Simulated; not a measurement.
# doublet [C5H10O2]+: levels of theory compared

We compute a comparison of 3 runs (UBHLYP/6-31G*, UBLYP/6-31G*, USVWN5/6-31G*) of doublet [C5H10O2]+. 

The results are computed with an electronic-structure code.

26 further runs of the same task are left out: 26 set aside as unsound or not needed. Runs told in other sessions of the task aren't counted.

**1. The molecule**

The species is [C5H10O2]+ (17 atoms), meant as a doublet with charge +1. SMILES of the parent species: `OCC1CCCO1`. Geometry: relaxed at PBE0-D4/def2-TZVP. This is one conformer, not always the lowest. That shape belongs to the parent species and isn't relaxed for this state.

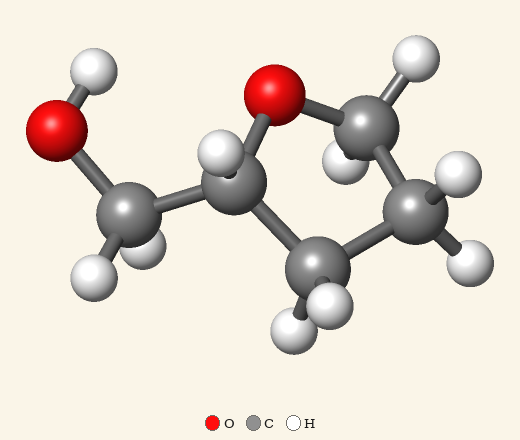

The structure, seen from a chosen angle (oxygen red, carbon grey, hydrogen white).

**2. The energy at UBHLYP/6-31G(d) (spherical functions) (run 1)**

job.yaml

```yaml
crystal:
  periodic: [false, false, false]
  atoms:
    - symbol: O
      position_ang: [0.704900, -2.363000, -1.453010]
    - symbol: C
      position_ang: [0.453880, -0.982620, -1.511010]
    - symbol: C
      position_ang: [0.717000, -0.308280, -0.182680]
    - symbol: C
      position_ang: [0.365580, 1.180760, -0.169650]
    - symbol: C
      position_ang: [-0.410440, 1.348580, 1.133320]
    - symbol: C
      position_ang: [-1.072710, -0.009070, 1.264510]
    - symbol: O
      position_ang: [-0.096710, -0.932210, 0.817090]
    - symbol: H
      position_ang: [0.250880, -2.685590, -0.666750]
    - symbol: H
      position_ang: [-0.586240, -0.778760, -1.811590]
    - symbol: H
      position_ang: [1.110450, -0.564170, -2.279630]
    - symbol: H
      position_ang: [1.758900, -0.487150, 0.105240]
    - symbol: H
      position_ang: [1.250700, 1.814510, -0.227030]
    - symbol: H
      position_ang: [-0.273100, 1.423140, -1.025300]
    - symbol: H
      position_ang: [0.272610, 1.511320, 1.970850]
    - symbol: H
      position_ang: [-1.124340, 2.173280, 1.106940]
    - symbol: H
      position_ang: [-1.977110, -0.064640, 0.641220]
    - symbol: H
      position_ang: [-1.344280, -0.276100, 2.287480]
basis:
  gaussian:
    orbitals: 6-31G_st_-spherical.json
total_charge: 1
magnetization:
  spin_polarized: true
  initial_magnetization: 1
hamiltonian:
  xc: {name: BHLYP}
accuracy: high
output: {orbitals: {seedname: orbitals}}
```

The basis set 6-31G* is read from a file made from the Basis Set Exchange's data (not shown).

Run with:

```bash
$ dft run job.yaml --threads 1 --pin off --max-ram 3480MiB --events-out events.jsonl --progress --plain --runs-dir runs
```

The program printed:

```text
Warning: RAYON_NUM_THREADS=1 ignored (pool sized by the plan → 1); use --threads N
Functional definition: BHLYP
  name "BHLYP"
  parameter a = 0.5
  exchange = (1 - a)*b88_x + a*exact_x
  correlation = lyp_c
3036 factors; integrals over basis functions are off by at most 5.6e-9 eV
mean field evaluation 1: about -9418.9665 eV, gradient 4.2e1 eV
mean field evaluation 2: about -9420.5977 eV, gradient 4.0e1 eV
mean field evaluation 4: about -9426.6276 eV, gradient 3.2e0 eV
mean field evaluation 8: about -9426.7252 eV, gradient 7.2e-1 eV
mean field evaluation 16: about -9426.7295 eV, gradient 1.8e-2 eV
mean field evaluation 32: about -9426.7295 eV, gradient 2.8e-6 eV
mean field -9426.72947607 eV, -346.4259185789 hartree, gradient 5.4e-8 eV, S^2 0.758216; 2 other end points of the search recorded, 0 dependent functions left out
reference -9426.72950207 eV, -346.4259195345 hartree; 28, 27 occupied and 90, 91 virtual orbitals, 3036 factors
Total energy: -9426.72950207 eV, -346.4259195345 hartree
```

Wall time 53 s (1 thread of Arm Neoverse V1, shared host); peak memory 0.77 GiB.

**3. A single-point energy at UBLYP/6-31G(d) (spherical functions) (run 2)**

run.yaml

```yaml
crystal:
  periodic: [false, false, false]
  atoms:
    - {symbol: O, position_ang: [0.704900, -2.363000, -1.453010]}
    - {symbol: C, position_ang: [0.453880, -0.982620, -1.511010]}
    - {symbol: C, position_ang: [0.717000, -0.308280, -0.182680]}
    - {symbol: C, position_ang: [0.365580, 1.180760, -0.169650]}
    - {symbol: C, position_ang: [-0.410440, 1.348580, 1.133320]}
    - {symbol: C, position_ang: [-1.072710, -0.009070, 1.264510]}
    - {symbol: O, position_ang: [-0.096710, -0.932210, 0.817090]}
    - {symbol: H, position_ang: [0.250880, -2.685590, -0.666750]}
    - {symbol: H, position_ang: [-0.586240, -0.778760, -1.811590]}
    - {symbol: H, position_ang: [1.110450, -0.564170, -2.279630]}
    - {symbol: H, position_ang: [1.758900, -0.487150, 0.105240]}
    - {symbol: H, position_ang: [1.250700, 1.814510, -0.227030]}
    - {symbol: H, position_ang: [-0.273100, 1.423140, -1.025300]}
    - {symbol: H, position_ang: [0.272610, 1.511320, 1.970850]}
    - {symbol: H, position_ang: [-1.124340, 2.173280, 1.106940]}
    - {symbol: H, position_ang: [-1.977110, -0.064640, 0.641220]}
    - {symbol: H, position_ang: [-1.344280, -0.276100, 2.287480]}
basis:
  gaussian:
    orbitals: 6-31G_st_-spherical.json
total_charge: 1
magnetization:
  spin_polarized: true
  initial_magnetization: 1
hamiltonian:
  xc: {name: BLYP}
accuracy: high
output: {orbitals: {seedname: orbitals}}
```

The basis set 6-31G* is read from a file made from the Basis Set Exchange's data (not shown).

Run with:

```bash
$ dft run run.yaml --threads 1 --pin off --max-ram 3480MiB --events-out events.jsonl --progress --plain --runs-dir runs
```

The program printed:

```text
Warning: RAYON_NUM_THREADS=1 ignored (pool sized by the plan → 1); use --threads N
Functional definition: BLYP
  name "BLYP"
  parameter beta = 0.0042
  parameter a = 0.04918
  parameter b = 0.132
  parameter c = 0.2533
  parameter d = 0.349
  exchange = b88_x(beta = beta)
  correlation = lyp_c(a = a, b = b, c = c, d = d)
3036 factors; integrals over basis functions are off by at most 5.6e-9 eV
mean field evaluation 1: about -9411.9029 eV, gradient 6.0e1 eV
mean field evaluation 2: about -9391.7514 eV, gradient 8.9e1 eV
mean field evaluation 4: about -9425.6622 eV, gradient 2.6e1 eV
mean field evaluation 8: about -9428.9790 eV, gradient 4.4e-1 eV
mean field evaluation 16: about -9428.9525 eV, gradient 2.4e-3 eV
mean field evaluation 32: about -9425.5710 eV, gradient 1.5e1 eV
mean field -9428.95247218 eV, -346.5076121790 hartree, gradient 8.0e-8 eV, S^2 0.751499; 4 other end points of the search recorded, 0 dependent functions left out
reference -9428.95252279 eV, -346.5076140390 hartree; 28, 27 occupied and 90, 91 virtual orbitals, 3036 factors
Total energy: -9428.95252279 eV, -346.5076140390 hartree
```

It took 59 s on 1 thread of Arm Neoverse V1, shared host; peak memory 0.57 GiB.

**4. The energy at USVWN5/6-31G(d) (spherical functions) (run 3)**

input.yaml

```yaml
crystal:
  periodic: [false, false, false]
  atoms:
    - symbol: O
      position_ang: [0.704900, -2.363000, -1.453010]
    - symbol: C
      position_ang: [0.453880, -0.982620, -1.511010]
    - symbol: C
      position_ang: [0.717000, -0.308280, -0.182680]
    - symbol: C
      position_ang: [0.365580, 1.180760, -0.169650]
    - symbol: C
      position_ang: [-0.410440, 1.348580, 1.133320]
    - symbol: C
      position_ang: [-1.072710, -0.009070, 1.264510]
    - symbol: O
      position_ang: [-0.096710, -0.932210, 0.817090]
    - symbol: H
      position_ang: [0.250880, -2.685590, -0.666750]
    - symbol: H
      position_ang: [-0.586240, -0.778760, -1.811590]
    - symbol: H
      position_ang: [1.110450, -0.564170, -2.279630]
    - symbol: H
      position_ang: [1.758900, -0.487150, 0.105240]
    - symbol: H
      position_ang: [1.250700, 1.814510, -0.227030]
    - symbol: H
      position_ang: [-0.273100, 1.423140, -1.025300]
    - symbol: H
      position_ang: [0.272610, 1.511320, 1.970850]
    - symbol: H
      position_ang: [-1.124340, 2.173280, 1.106940]
    - symbol: H
      position_ang: [-1.977110, -0.064640, 0.641220]
    - symbol: H
      position_ang: [-1.344280, -0.276100, 2.287480]
basis:
  gaussian: {orbitals: 6-31G_st_-spherical.json}
accuracy: high
total_charge: 1
magnetization: {spin_polarized: true, initial_magnetization: 1}
output: {orbitals: {seedname: orbitals}}
hamiltonian: {xc: {name: SVWN5}}
```

The basis set 6-31G* is read from a file made from the Basis Set Exchange's data (not shown).

Run with:

```bash
$ dft run input.yaml --threads 1 --pin off --max-ram 3480MiB --events-out events.jsonl --progress --plain --runs-dir runs
```

The program printed:

```text
Warning: RAYON_NUM_THREADS=1 ignored (pool sized by the plan → 1); use --threads N
Functional definition: SVWN5
  name "SVWN5"
  exchange = slater_x
  correlation = vwn5_c
3036 factors; integrals over basis functions are off by at most 5.6e-9 eV
mean field evaluation 1: about -9336.6284 eV, gradient 6.0e1 eV
mean field evaluation 2: about -9316.8919 eV, gradient 8.8e1 eV
mean field evaluation 4: about -9350.7001 eV, gradient 2.4e1 eV
mean field evaluation 8: about -9353.6500 eV, gradient 3.2e-1 eV
mean field evaluation 16: about -9353.6233 eV, gradient 1.6e-3 eV
mean field evaluation 32: about -9350.3328 eV, gradient 1.4e1 eV
mean field -9353.62331059 eV, -343.7393165507 hartree, gradient 9.4e-8 eV, S^2 0.751004; 4 other end points of the search recorded, 0 dependent functions left out
reference -9353.62331314 eV, -343.7393166442 hartree; 28, 27 occupied and 90, 91 virtual orbitals, 3036 factors
Total energy: -9353.62331314 eV, -343.7393166442 hartree
```

Wall time 29 s (1 thread of Arm Neoverse V1, shared host); peak memory 0.52 GiB.

**5. All runs side by side**

```
run                                level  energy (Eh)  HOMO energy (eV)  LUMO energy (eV)   ⟨S²⟩  wall time
  1  UBHLYP/6-31G* (spherical functions)  -346.425920            -14.21            -10.26  0.758       53 s
  2   UBLYP/6-31G* (spherical functions)  -346.507614            -12.10            -11.51  0.751       59 s
  3  USVWN5/6-31G* (spherical functions)  -343.739317            -12.37            -11.78  0.751       29 s
```

**6. Results**

| quantity | value |
| --- | --- |
| run 3: total energy | -343.73932 Eh |
| run 3: HOMO energy (highest over α and β) | -12.37 eV |
| run 3: LUMO energy (lowest over α and β) | -11.78 eV |
| run 3: ⟨S²⟩ | 0.751 |

**Reading.** Totals of different functionals can't be ranked against each other. All runs together took 2.3 min, the longest 59 s.
